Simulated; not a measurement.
# Ta2NOS MXene monolayer in a perpendicular field

What dipole does a perpendicular field induce in the Ta2NOS MXene monolayer? A positive field points along +c.

Program: an electronic-structure code. Level of theory: plane-wave DFT, PBE-D3(BJ), built-in PAW. Results are calculated unless marked as measured.

### 1. The structure

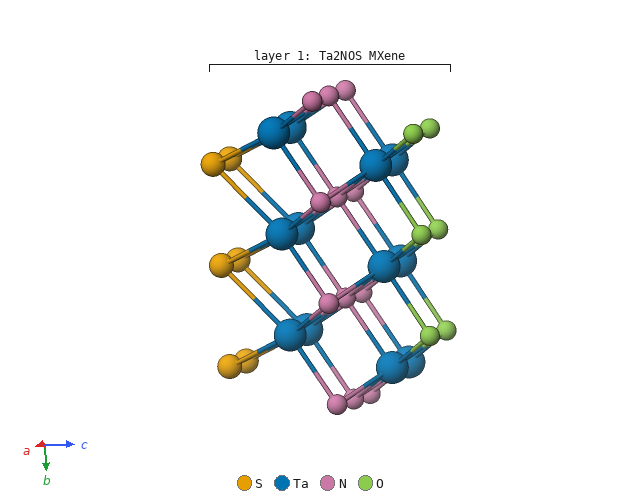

Start, viewed from the side, with the c axis across the page; sulfur orange, tantalum blue, nitrogen pink, oxygen green. 2×3×1 cells are drawn. Some periodic images of atoms are drawn too.

The cell holds 5 atoms: 1 S, 2 Ta, 1 N and 1 O. Its edges and angles: a = 3.155 Å, b = 3.155 Å, c = 42.033 Å, α = 90.0°, β = 90.0°, γ = 120.0°. Vacuum lies along c.

### 2. Relaxing the slab

The starting cell is a guess, so the in-plane lattice and the atoms are relaxed first, with the slab cut off from its images along the normal.

The input, input.yaml:

```yaml
crystal:
  lattice:
    - [3.15458, 0.0, 0.0]
    - [-1.57729, 2.7319464183, 0.0]
    - [0.0, 0.0, 42.0329259406]
  atoms:
    - { symbol: S, position: [0.3333333333, 0.6666666667, 0.434183431] }
    - { symbol: Ta, position: [0.6666666667, 0.3333333333, 0.4776581188], spin: 1.0 }
    - { symbol: "N", position: [0.0, 0.0, 0.5072709328] }
    - { symbol: Ta, position: [0.3333333333, 0.6666666667, 0.536883747], spin: 1.0 }
    - { symbol: O, position: [0.6666666667, 0.3333333333, 0.565816569] }
  periodic: [true, true, false]
magnetization:
  spin_polarized: true
kpoints:
  mp_grid: { grid: [12, 12, 1] }
hamiltonian:
  xc: pbe
  dispersion: d3bj
scf:
  occupations: { method: fermi_dirac, width: 0.05 }
  convergence: { dr2_threshold: 1.0e-09 }
relax:
  f_tol: 0.004
  max_steps: 90
  cell: {}
output:
  write_potential: true
  write_density: true
  volumetric_format: npy
```

Run with:

```console
> dft run input.yaml --threads 2 --pin off --max-ram 3072MiB --backend cpu --events-out ev --progress --plain --runs-dir out
```

Numbers of over 12 decimals in the logs are rounded to 6 here.

What it wrote:

```text
Warning: relax.cell: scf.convergence.dr2_threshold = 1e-9 eV is looser than the 2.07235169745e-10 eV advised for a relaxation that steers and ends on the stress (1e-10 eV for each atom of the cell: 5, times the square of relax.cell.stress_2d_tol = 0.05 N/m over 15.5 Å (the atoms' height at the walk's start and 5 Å past either face), 3.219e-2 GPa, over a crystal's default 0.05). What an SCF threshold leaves in a stress goes as its square root, and in the free energy as the threshold itself, and one threshold admits the most on a small cell: [figures from the program's tests cut] Set scf.convergence.dr2_threshold to 2.07235169745e-10 eV or tighter. [rest of the remark cut]
Engine: dft, x86_64-unknown-linux-gnu
Pseudopotentials: kind: paw
Pseudopotential: S, paw, valence charge 6, recommended cutoff 420 eV (normal), S.paw
Pseudopotential: Ta, paw, valence charge 13, recommended cutoff 420 eV (normal), Ta.paw
Pseudopotential: N, paw, valence charge 5, recommended cutoff 420 eV (normal), N.paw
Pseudopotential: O, paw, valence charge 6, recommended cutoff 420 eV (normal), O.paw
Functional definition: PBE
  parameter kappa = 0.804
  parameter beta = 0.066725
  exchange = pbe_x(kappa = kappa, mu = beta*pi^2/3)
  correlation = pbe_c(beta = beta)
Crystal: 5 atoms, lattice volume = 362.246 Å³
Basis set: ecut = 420 eV, 6993 PW (Γ), exchange–correlation on 48×48×576 points (8 copies of the dense FFT grid, shifted against one another)
Bands: 28, of which v1, the nominal top of the filled ones, is band 22 counted from 1 (21 counted from 0)
Symmetry: 6 space group operations
Space group: P3m1 (ITA 156), of the structure as read, at distance tolerance 7.1e-5 Å
Magnetic group: BNS 156.49 (UNI 1279), of the structure as read, at distance tolerance 7.1e-5 Å
k-points: 19 of 144 (time reversal used)
Non-local potential: S, projectors of the file, l = 0: 2, l = 1: 2, l = 2: 2
Non-local potential: Ta, projectors of the file, l = 0: 3, l = 1: 2, l = 2: 2, l = 3: 1
Non-local potential: N, projectors of the file, l = 0: 2, l = 1: 2, l = 2: 1
Non-local potential: O, projectors of the file, l = 0: 2, l = 1: 2, l = 2: 1
PAW form: soft (Blöchl's): semilocal exchange-correlation on the pseudo side does not see the compensation charge
PAW one-centre angular grid: S, 110 points (default); XC on 64 Gauss nodes
PAW one-centre angular grid: Ta, 590 points (default); XC on 64 Gauss nodes
PAW one-centre angular grid: N, 110 points (default); XC on 64 Gauss nodes
PAW one-centre angular grid: O, 110 points (default); XC on 64 Gauss nodes
Initial density: superposition of atomic densities (neutral atoms: chi_scale 0, normalization atom)
Starting moments: Σ|m| = 2 μB on 2 of 5 sites
Initial wavefunctions: pseudopotential atomic-orbital guess
Functional: x = pbe(κ = 0.804, μ = 0.219515), c = pbe(β = 0.066725)
SCF iter   1: F=—  HF=-21726.428009 eV  |F-HF|=—  |Δ(HF+E_count)|=         —  Δρ=2.92e-2 (↑2.92e-2 ↓2.64e-2)  dr2=1.35e1  dr2_m=1.42e-1  M=0.633 μB ∫|m|=0.803 μB  β_m=0.30  ethr=3.10e-3  ⟨swp⟩=15.0  Hψ=8385  notcnv=0
Mixer restart at iter 1: flushing history
preconditioner: auto → LDOS  [metal: Δε(μ)=0.048 eV  Ē_g=10.693 eV  σ=0.050 eV  W_gap=0.22  n_scr=24 (ndim 8)  ℏωp=10.1 eV  f_vac=0.783  D(μ)=2.27/eV (n_scr^D=14)]
spin=Collinear: LDOS preconditioning applied to the charge; magnetization (m = ρ↑ − ρ↓) channel mixes plain (no charge-response kernel on spin).
SCF iter   2: F=—  HF=-21724.322332 eV  |F-HF|=—  |Δ(HF+E_count)|=    2.11e0  Δρ=1.80e-2 (↑1.80e-2 ↓1.54e-2)  dr2=5.03e0  dr2_m=9.39e-2  M=0.447 μB ∫|m|=0.643 μB  β_m=0.52  ethr=3.10e-3  ⟨swp⟩=3.9  Hψ=2536  notcnv=0  defer=27
SCF iter   3: F=—  HF=-21723.351208 eV  |F-HF|=—  |Δ(HF+E_count)|=   9.71e-1  Δρ=4.02e-3 (↑4.02e-3 ↓3.53e-3)  dr2=1.22e-1  dr2_m=1.32e-2  M=0.184 μB ∫|m|=0.325 μB  β_m=0.63  ethr=3.10e-3  ⟨swp⟩=5.3  Hψ=3054  notcnv=0  defer=27
SCF iter   4: F=—  HF=-21723.414727 eV  |F-HF|=—  |Δ(HF+E_count)|=         —  Δρ=2.02e-3 (↑2.02e-3 ↓1.57e-3)  dr2=1.29e-2  dr2_m=7.62e-3  M=0.038 μB ∫|m|=0.108 μB  β_m=0.63  ethr=2.84e-4  ⟨swp⟩=4.1  Hψ=2655  notcnv=0  defer=21
SCF iter   5: F=—  HF=-21723.417493 eV  |F-HF|=—  |Δ(HF+E_count)|=   2.77e-3  Δρ=7.30e-4 (↑7.30e-4 ↓6.17e-4)  dr2=6.51e-4  dr2_m=1.37e-3  M=0.016 μB ∫|m|=0.054 μB  β_m=0.75  ethr=3.00e-5  ⟨swp⟩=3.6  Hψ=2428  notcnv=0  defer=21
SCF iter   6: F=—  HF=-21723.418583 eV  |F-HF|=—  |Δ(HF+E_count)|=   1.09e-3  Δρ=2.31e-4 (↑1.95e-4 ↓2.31e-4)  dr2=2.06e-4  dr2_m=1.27e-4  M=0.004 μB ∫|m|=0.018 μB  β_m=0.79  ethr=1.51e-6  ⟨swp⟩=3.6  Hψ=2586  notcnv=0  defer=21
SCF iter   7: F=—  HF=-21723.418666 eV  |F-HF|=—  |Δ(HF+E_count)|=   8.36e-5  Δρ=8.12e-5 (↑5.41e-5 ↓8.12e-5)  dr2=7.07e-5  dr2_m=1.02e-5  M=0.001 μB ∫|m|=0.005 μB  β_m=0.75  ethr=4.79e-7  ⟨swp⟩=4.1  Hψ=2798  notcnv=0  defer=21
SCF iter   8: F=—  HF=-21723.418660 eV  |F-HF|=—  |Δ(HF+E_count)|=   6.71e-6  Δρ=2.41e-5 (↑2.41e-5 ↓1.58e-5)  dr2=2.82e-6  dr2_m=1.02e-6  M=-0.000 μB ∫|m|=0.001 μB  β_m=0.84  ethr=1.64e-7  ⟨swp⟩=3.3  Hψ=2021  notcnv=0  defer=21
SCF iter   9: F=—  HF=-21723.418663 eV  |F-HF|=—  |Δ(HF+E_count)|=   3.14e-6  Δρ=7.72e-6 (↑6.31e-6 ↓7.72e-6)  dr2=5.06e-7  dr2_m=4.91e-8  M=-0.000 μB ∫|m|=0.000 μB  β_m=0.77  ethr=6.55e-9  ⟨swp⟩=3.4  Hψ=2516  notcnv=0  defer=21
SCF iter  10: F=—  HF=-21723.418663 eV  |F-HF|=—  |Δ(HF+E_count)|=   3.23e-8  Δρ=1.82e-6 (↑1.75e-6 ↓1.82e-6)  dr2=1.04e-8  dr2_m=7.53e-9  M=-0.000 μB ∫|m|=0.000 μB  β_m=0.83  ethr=1.18e-9  ⟨swp⟩=3.5  Hψ=2413  notcnv=0  defer=21
SCF iter  11: F=—  HF=-21723.418663 eV  |F-HF|=—  |Δ(HF+E_count)|=   1.07e-7  Δρ=5.34e-7 (↑5.34e-7 ↓4.55e-7)  dr2=2.24e-9  dr2_m=3.28e-10  M=-0.000 μB ∫|m|=0.000 μB  β_m=0.82  ethr=2.42e-11  ⟨swp⟩=3.7  Hψ=2624  notcnv=0  defer=21
SCF iter  12: F=-21723.418663 eV  HF=-21723.418663 eV  |F-HF|=3.67e-10  |Δ(HF+E_count)|=   1.85e-8  Δρ=1.60e-7 (↑1.24e-7 ↓1.60e-7)  dr2=2.44e-10  dr2_m=3.20e-11  M=-0.000 μB ∫|m|=0.000 μB  ethr=2.33e-12  ⟨swp⟩=10.5  Hψ=9553  notcnv=0
WARN: the starting moments were not kept: the SCF closed with an absolute magnetisation of 1.1e-5 μB, where they sum to 2 μB in size (2 sites). That is at most 0.1 of that sum. Measured as dr2_m measures the in/out step, that magnetisation stands 1.0e-11 eV from none, at or under the dr2_threshold of 1.0e-9 eV: it is no larger than a step whose dr2_m would equal this threshold. The system may hold no moment; this SCF [...]
SCF 1 converged in 12 iterations: F = -21723.418663 eV  dr2 = 2.44e-10
[...]
relax step   7: F+E_penalty+E_count = -21724.00362360 eV  Δ(F+E_penalty+E_count) = -6.569e-5 eV  max|allowed force component| = 6.096e-4 eV/Å  Δτ_max = 0.0012 Å  P = +0.004 N/m  Ω = 370.508 Å³  energy of the carried Pulay correction = -3.459e-3 eV  fix = [c, alpha, beta]  reactions: c +0.000 N/m  (6 SCF iters, accepted)
[...]
relax step   8: F+E_penalty+E_count = -21724.00751942 eV  Δ(F+E_penalty+E_count) = -3.896e-3 eV  max|allowed force component| = 7.856e-4 eV/Å  Δτ_max = 0.0000 Å  P = +0.089 N/m  Ω = 370.508 Å³  fix = [c, alpha, beta]  reactions: c +0.000 N/m  stress off target by 8.88e-2 N/m on what of the cell is left free  SCF on the basis re-selected at this cell (its energy is not comparable with the rows above)  (6 SCF iters)
[...]
relax step   9: F+E_penalty+E_count = -21724.00744270 eV  Δ(F+E_penalty+E_count) = +7.673e-5 eV  max|allowed force component| = 1.585e-3 eV/Å  Δτ_max = 0.0006 Å  P = -0.011 N/m  Ω = 370.726 Å³  energy of the carried Pulay correction = -9.003e-5 eV  fix = [c, alpha, beta]  reactions: c -0.000 N/m  (6 SCF iters, accepted)
iter 1 solved again at ethr=1.71e-7 eV; its pass at ethr=3.10e-3 eV (dr2=7.37e-5 eV) is discarded
SCF iter   1: F=—  HF=-21724.007525 eV  |F-HF|=—  |Δ(HF+E_count)|=         —  Δρ=7.47e-7 (↑7.47e-7 ↓7.23e-7)  dr2=1.84e-9  dr2_m=2.22e-11  M=-0.000 μB ∫|m|=0.000 μB  β_m=0.65  ethr=1.71e-7  ⟨swp⟩=7.7  Hψ=15132  notcnv=0
eigensolver tolerance schedule: the retry pair's looser diagonalisation over-reported the residual by 40001.04 of it (diagonalisation noise at an unbounded share of the residual, at the tolerance the schedule requests for it); recorded, not acted on — ethr = c·dr2/N_el stays at c = 1.0e-1
preconditioner: auto → LDOS  [metal: Δε(μ)=0.103 eV  Ē_g=9.974 eV  σ=0.050 eV  W_gap=0.46  n_scr=22 (ndim 8)  ℏωp=10.0 eV  f_vac=0.800  D(μ)=1.27/eV (n_scr^D=10)]
spin=Collinear: LDOS preconditioning applied to the charge; magnetization (m = ρ↑ − ρ↓) channel mixes plain (no charge-response kernel on spin).
SCF iter   2: F=—  HF=-21724.007516 eV  |F-HF|=—  |Δ(HF+E_count)|=   9.16e-6  Δρ=3.85e-7 (↑3.44e-7 ↓3.85e-7)  dr2=1.07e-9  dr2_m=6.20e-12  M=-0.000 μB ∫|m|=0.000 μB  β_m=0.42  ethr=4.28e-12  ⟨swp⟩=8.0  Hψ=5554  notcnv=0
SCF iter   3: F=—  HF=-21724.007516 eV  |F-HF|=—  |Δ(HF+E_count)|=  8.73e-11  Δρ=2.36e-7 (↑2.11e-7 ↓2.36e-7)  dr2=2.29e-10  dr2_m=4.82e-12  M=-0.000 μB ∫|m|=0.000 μB  β_m=0.71  ethr=2.49e-12  ⟨swp⟩=3.2  Hψ=2006  notcnv=0
SCF iter   4: F=-21724.007516 eV  HF=-21724.007516 eV  |F-HF|=7.28e-12  |Δ(HF+E_count)|=  1.71e-10  Δρ=6.56e-8 (↑6.56e-8 ↓5.55e-8)  dr2=3.72e-11  dr2_m=6.02e-13  M=-0.000 μB ∫|m|=0.000 μB  ethr=1.00e-12  ⟨swp⟩=16.4  Hψ=10219  notcnv=0
the starting moments were not kept: the SCF closed with an absolute magnetisation of 1.1e-6 μB, where they sum to 2 μB in size (2 sites). That is at most 0.1 of that sum. Measured as dr2_m measures the in/out step, that magnetisation stands 1.5e-13 eV from none, at or under the dr2_threshold of 1.0e-9 eV: it is no larger than a step whose dr2_m would equal this threshold.
SCF 10 converged in 4 iterations: F = -21724.007516 eV  dr2 = 3.72e-11
relax step  10: F+E_penalty+E_count = -21724.00751621 eV  Δ(F+E_penalty+E_count) = -7.351e-5 eV  max|allowed force component| = 1.571e-3 eV/Å  Δτ_max = 0.0000 Å  P = -0.010 N/m  Ω = 370.726 Å³  fix = [c, alpha, beta]  reactions: c -0.000 N/m  stress off target by 9.71e-3 N/m on what of the cell is left free  SCF on the basis re-selected at this cell (its energy is not comparable with the rows above)  (4 SCF iters)
basis re-selected at this cell: Δ(F+E_penalty+E_count) = -7.351e-5 eV, ΔP = +0.001 N/m vs the last step (what re-selecting the basis moved, of the pressure what is left beyond the Pulay correction that the steps carried, after the strain that the cell walked since its last selection, with what the two solves' SCF thresholds leave and, on support functions, any second-order correction that the steps lacked; it is no m [...]
WARN: The input density's exchange-correlation potential varies sharply where the density is thin. Do not read a vacuum level from v_tot or v_xc, or from such a field of the output density. On a cell that repeats whose density bears no net charge and no dipole along the vacuum's axis use v_es (v_loc + v_h of the components); under efield.dipole_correction with no amplitude use v_es + v_field, which holds any external [...]
SCF converged after 4 iterations
Magnetization: -0.0000 μB (21.5000 up, 21.5000 down)
Absolute magnetization: 0.0000 μB (∫|ρ↑−ρ↓|, with the PAW one-centre terms)
Spin contamination: 0.0000 ħ² per cell (⟨S²⟩ above its minimum at these occupations)
Per-site moments (μB) at R_I (Å): [(1.0428494338605591e-7, 1.012520), (-1.3327836765917644e-7, 0.915861), (1.8297387007932658e-7, 0.887504), (-1.2774234788060253e-7, 0.874857), (1.397269542914551e-7, 0.874857)]
Free energy (F): -21724.007516 eV
Harris-Foulkes:  -21724.007516 eV  (|F-HF|=7.28e-12)
Internal energy: -21723.997231 eV  (E = F + TS)
E sigma→0 (E₀):  -21724.002374 eV
Entropy (-TS):   -0.010285 eV (-2.057 meV/atom)
Fermi energy:    -5.019193 eV
--- Per-component energies (eV) ---
  E_band       = -1127.744146
  E_kinetic    = 1149.337806
  E_local      = -164305.577556  (includes V_loc(G=0)·N_el)
  E_nonlocal   = 150.804595
  E_hartree    = 81416.481349
  E_xc         = -670.049781
  E_vxc        = -668.980988  (∫ρ·V_xc dr)
  E_paw        = -17679.223494  (= ΣΔE_a)
  E_vpaw       = -286.293371  (= ΣTr[D̂ρ^β])
  E_aug_tail   = 0.002879  (compensation charges beyond the density's cutoff)
  E_ewald      = 78215.690704
  E_disp       = -1.463733  (pairwise vdW)
  E_smearing   = -0.010285  (= −TS)
  E_closure    = -0.000000  (closes the sum)
  Σ components = -21724.007516   (vs F -21724.007516, Δ=0.00e0)
--- Forces (eV/Å), atoms counted from 1 ---
  atom   1  S      0.00000000     0.00000000     0.00027068
  atom   2  Ta    -0.00000000    -0.00000000     0.00091234
  atom   3  N      0.00000000    -0.00000000    -0.00016508
  atom   4  Ta     0.00000000    -0.00000000     0.00055588
  atom   5  O      0.00000000    -0.00000000    -0.00157046
  max |Σ_I F_I| component: 3.36e-6 eV/Å
--- 2D stress c σ (N/m, compression-positive) ---
       -0.009709      -0.000000      -0.000000
       -0.000000      -0.009709      -0.000000
       -0.000000      -0.000000      -0.000000
  P = ½ c Tr σ = -0.0097 N/m
--- Band table (eV; the first three rows and the last of 38) ---
  k-point 0 ↑: bands = [... 18 lower, -6.7282, -6.7282, -6.2195, -6.2195, -5.6943, -4.1079, -3.6506, -3.6506, ... 2 higher]
  k-point 1 ↑: bands = [... 18 lower, -7.2743, -7.0325, -6.2318, -5.7992, -5.4289, -4.0314, -3.5620, -3.4878, ... 2 higher]
  k-point 2 ↑: bands = [... 18 lower, -7.7691, -7.2855, -6.6830, -5.2630, -4.9499, -3.8902, -3.1959, -3.0758, ... 2 higher]
  k-point 18 ↓: bands = [... 18 lower, -9.4816, -8.9414, -5.4955, -4.7732, -4.5183, -2.8316, -2.4771, -2.1358, ... 2 higher]
  the weakly bound empty levels are not read free of the cell's end (no_gap_told)
--- Relaxed structure (8 steps of the walk, 8 accepted, 2 SCFs on fresh bases) ---
  F+E_penalty+E_count = -21724.00751621 eV   max|allowed force component| = 1.571e-3 eV/Å   (the final SCF, on the basis selected at the relaxed cell)
  cell:  # Å, volume = 370.7262 Å³
    - [3.191292, 0, 0]
    - [-1.595646, 2.763740, 0]
    - [0, 0, 42.0329259406]
  atoms:
    - { symbol: S, position: [0.333333, 0.666667, 0.440241] }
    - { symbol: Ta, position: [0.666667, 0.333333, 0.478825] }
    - { symbol: N, position: [2.925771519603234e-19, 5.851543039204468e-19, 0.508299] }
    - { symbol: Ta, position: [0.333333, 0.666667, 0.534730] }
    - { symbol: O, position: [0.666667, 0.333333, 0.559719] }
```

It took 2.1 min on 2 threads of Intel Xeon Platinum 8559C (Emerald Rapids), shared host; peak memory 0.83 GiB.

Step by step:

| step | energy less that of the first step (eV) | largest force component (eV/Å) | volume (Å³) |
| --- | --- | --- | --- |
| 1 | 0.0000 | 2.4955 | 362.25 |
| 2 | -0.5148 | 0.7066 | 362.08 |
| 3 | -0.5107 | 1.3432 | 376.62 |
| 4 | -0.5839 | 0.1617 | 370.39 |
| 5 | -0.5849 | 0.0378 | 370.26 |
| 6 | -0.5849 | 0.0288 | 370.61 |
| 7 | -0.5850 | 0.0006 | 370.51 |
| 8* | -0.5889 | 0.0008 | 370.51 |
| 9 | -0.5888 | 0.0016 | 370.73 |
| 10* | -0.5889 | 0.0016 | 370.73 |

Relaxation steps marked * repeat the geometry before them on a plane-wave basis chosen anew for their cell, so energy and pressure can jump there.

Forces are held to the 6 operations that the run works with; a distortion that breaks them can't arise in this run.

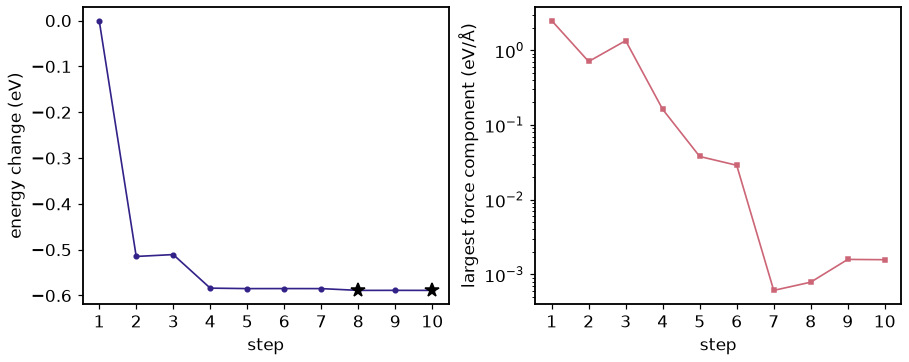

Energy and largest force along the relaxation. Stars mark steps on a basis chosen anew.

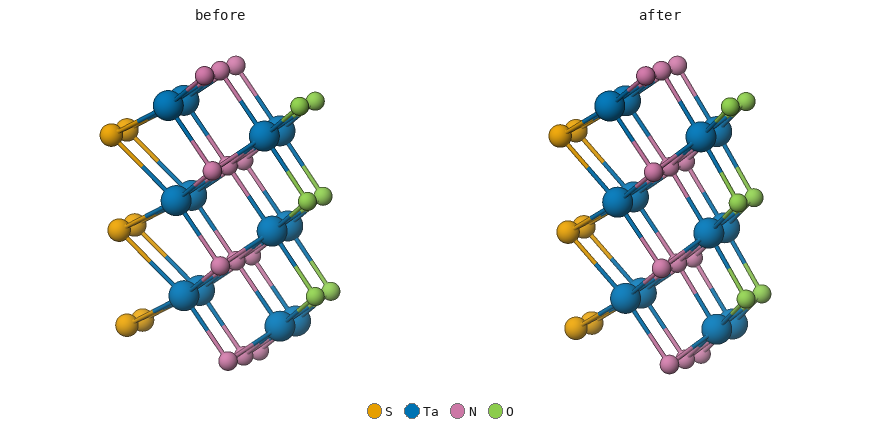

The structure before and after the relaxation, drawn at the same scale.

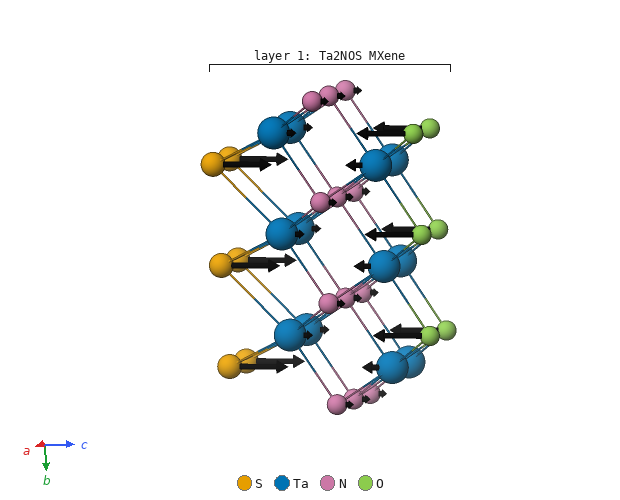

Displacements in the relaxation, exaggerated, measured against the changing cell; the longest in the cell stands for 0.26 Å. 2×3×1 cells are drawn. Some periodic images of atoms are drawn too.

| cell as run | before | after | change |
| --- | --- | --- | --- |
| a (Å) | 3.155 | 3.191 | +1.2 % |
| b (Å) | 3.155 | 3.191 | +1.2 % |

The atoms that moved most (Å, along periodic axes as changes of fractional coordinates times the final cell, across vacuum about the mean position):

| atom | dx | dy | dz | length |
| --- | --- | --- | --- | --- |
| O5 | 0.000 | 0.000 | -0.256 | 0.256 |
| S1 | 0.000 | 0.000 | 0.255 | 0.255 |
| Ta4 | 0.000 | 0.000 | -0.091 | 0.091 |
| Ta2 | 0.000 | 0.000 | 0.049 | 0.049 |
| N3 | 0.000 | 0.000 | 0.043 | 0.043 |

The relaxed structure:

```xyz
5
Lattice="3.1913 0.0000 0.0000 -1.5956 2.7637 0.0000 0.0000 0.0000 42.0329" Properties=species:S:1:pos:R:3
S     0.0000    1.8425   18.5046
Ta    1.5956    0.9212   20.1264
N     0.0000    0.0000   21.3653
Ta    0.0000    1.8425   22.4763
O     1.5956    0.9212   23.5266
```

Numbers from this step:

| Quantity | Value |
| --- | --- |
| energy at zero smearing | -21724.0024 eV |

The lattice constant a goes from 3.155 to 3.191 Å.

(Continued in part 2 of 2.)

[Logs are printed without paths, hosts, clocks, repeated set-up lines and the standing remarks that a program may print on its own settings, such as how far it seeks lower states.]

[Hosts, paths, dates, database ids (printed as entryN), source tags and the programs' standing remarks are cut or masked in the printed files.]

[Maps of the electrostatic potential energy from the program leave out the sawtooth potential of an applied field or a dipole correction, so their vacuum need not be flat; planar profiles and work functions include it.]
